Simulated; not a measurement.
C2H11AlOSi

Input

```
crystal:
  periodic: [false, false, false]
  atoms:
    - {symbol: Al, position_ang: [-0.245843, 0.592065, -0.287265]}
    - {symbol: C, position_ang: [1.696911, 0.769197, 0.473377]}
    - {symbol: C, position_ang: [-0.287425, -0.189554, -2.066734]}
    - {symbol: O, position_ang: [-1.079172, 1.973631, 0.265985]}
    - {symbol: H, position_ang: [0.609674, -0.192639, 0.918997]}
    - {symbol: Si, position_ang: [-0.779834, -1.409080, 1.377498]}
    - {symbol: H, position_ang: [1.998393, 0.836847, 1.519701]}
    - {symbol: H, position_ang: [1.722223, 1.803351, 0.094886]}
    - {symbol: H, position_ang: [2.414579, 0.164126, -0.080589]}
    - {symbol: H, position_ang: [0.121909, 0.508237, -2.804374]}
    - {symbol: H, position_ang: [-1.306455, -0.434046, -2.378630]}
    - {symbol: H, position_ang: [0.302821, -1.108542, -2.113118]}
    - {symbol: H, position_ang: [-2.020163, 2.103455, 0.172106]}
    - {symbol: H, position_ang: [-0.658621, -1.265548, 2.855705]}
    - {symbol: H, position_ang: [-2.241936, -1.404957, 1.059760]}
    - {symbol: H, position_ang: [-0.246861, -2.746345, 0.992695]}
basis:
  gaussian: {orbitals: def2-TZVPP}
hamiltonian: {xc: pbe0, dispersion: d4}
output: {orbitals: {seedname: orbitals}}
```

Run with:

```sh
dft run in.yaml --threads 8 --pin off --events-out ev --progress --plain --max-ram 19148MiB
```

A transition-state structure; geometry: PBE0-D4/def2-TZVP.

Theory: RKS PBE0-D4/def2-TZVPP.

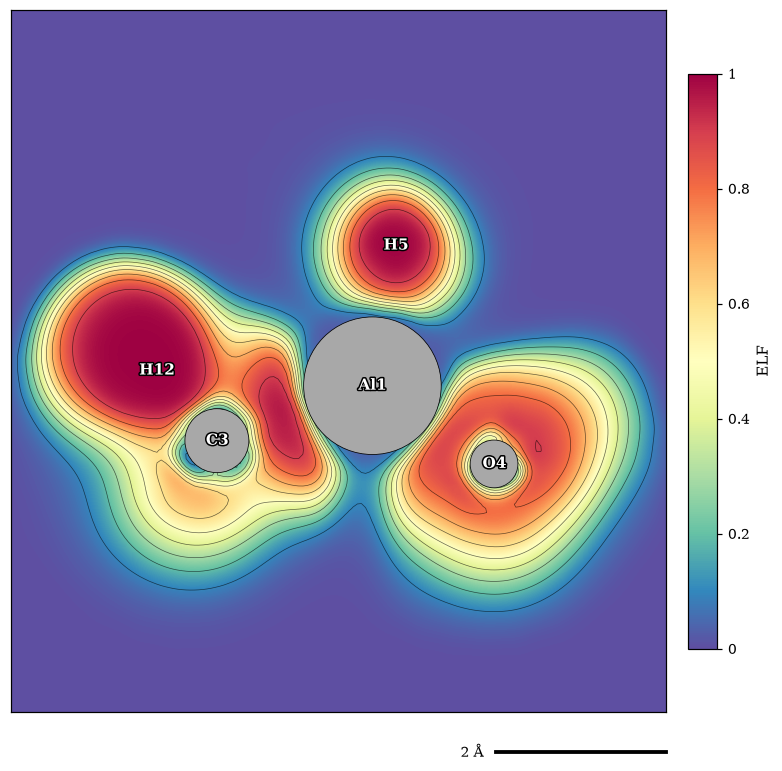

Figure 1. Electron localisation function on the plane of atoms Al1, C3 and H12. Grey discs cover the atomic cores.

Read the bonding off the picture.

The plane passes through Al, C, O and H nuclei. Al–O (1.71 Å): the ELF peaks at about 0.85 in the valence shell of O, 0.6 Å from its nucleus, and is about 0.45 at the midpoint. C–Al (1.94 Å): the ELF peaks at about 0.95 between the atoms (a shared but strongly polarised pair). C–H (1.09 Å): the ELF climbs to about 1 towards the hydrogen, as it does in any bond to H: a covalent bond by its length. The ELF also peaks beside O4, away from the bonds: lone-pair regions.

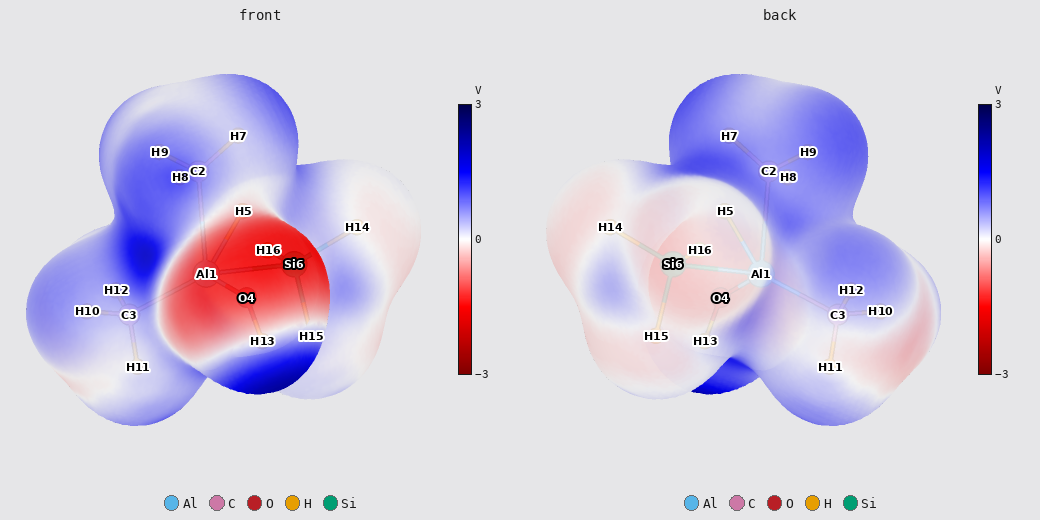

Figure 2. The electrostatic potential painted on the density surface at 0.002 e/bohr³, seen from the front and from behind; red is negative and blue positive.

Describe the electrostatic potential map.

The most negative region (about −1.5 V, or −35 kcal/mol for a unit charge) lies over O4, the most positive (about +2.1 V, or +48 kcal/mol for a unit charge) over H13. O4 is a likely acceptor of a hydrogen bond.

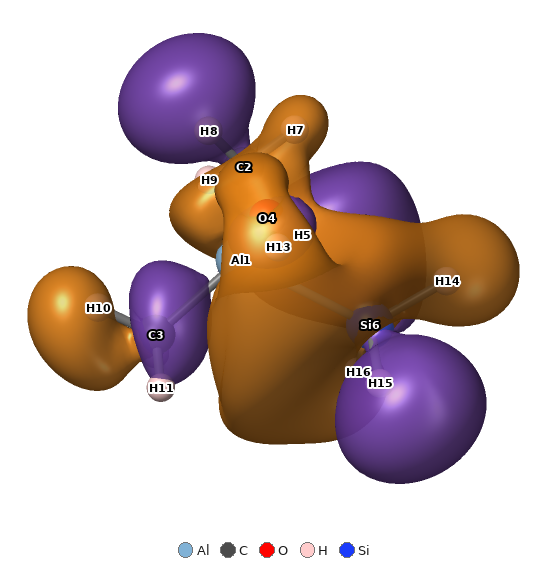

Figure 3. One frontier orbital at ±0.04 Å⁻³ᐟ² (orange and purple are the two phases), seen at a tilt.

Which orbital is it: HOMO or LUMO?

The LUMO, at −0.52 eV. Its weight (Hirshfeld) is mainly on Si6 (about 30 %), Al1 (about 20 %), H5 (about 10 %), H15 (about 10 %) and C2 (about 10 %).

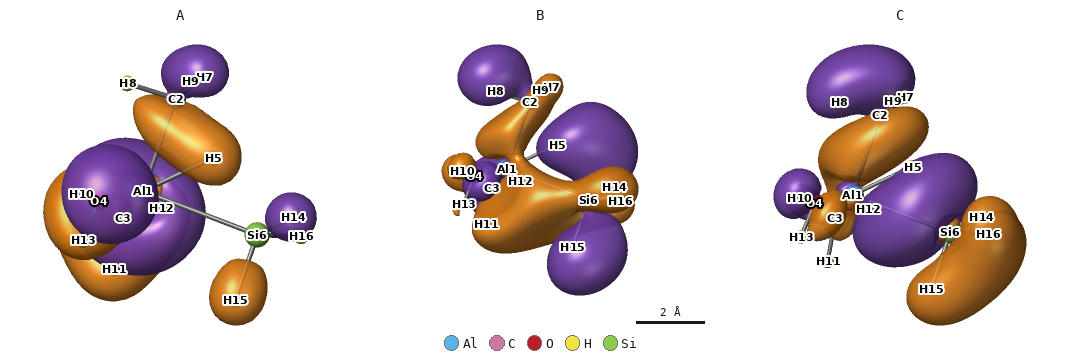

Figure 4. Three frontier orbitals at ±0.06 Å⁻³ᐟ² (orange and purple are the two phases), in no order.

Order the three orbitals by energy and name them.

A is the HOMO−1 (−8.23 eV). Its weight (Hirshfeld) is mainly on C3 (about 40 %), O4 (about 25 %) and Al1 (about 15 %). C is the HOMO (−6.61 eV). By Hirshfeld shares it lies mainly on Si6 (about 35 %), C2 (about 25 %), Al1 (about 15 %) and H5 (about 5 %). B is the LUMO (−0.52 eV). By Hirshfeld shares it lies mainly on Si6 (about 30 %), Al1 (about 20 %), H5 (about 10 %), H15 (about 10 %) and C2 (about 10 %).

What is the HOMO–LUMO gap?

6.09 eV between the orbital energies.

Run time: the PBE0-D4/def2-TZVPP run behind this (16 atoms in its input) needed 2.6 s on 8 threads of Arm Neoverse V2. The host was shared, so the time is rough. The program was a development build.
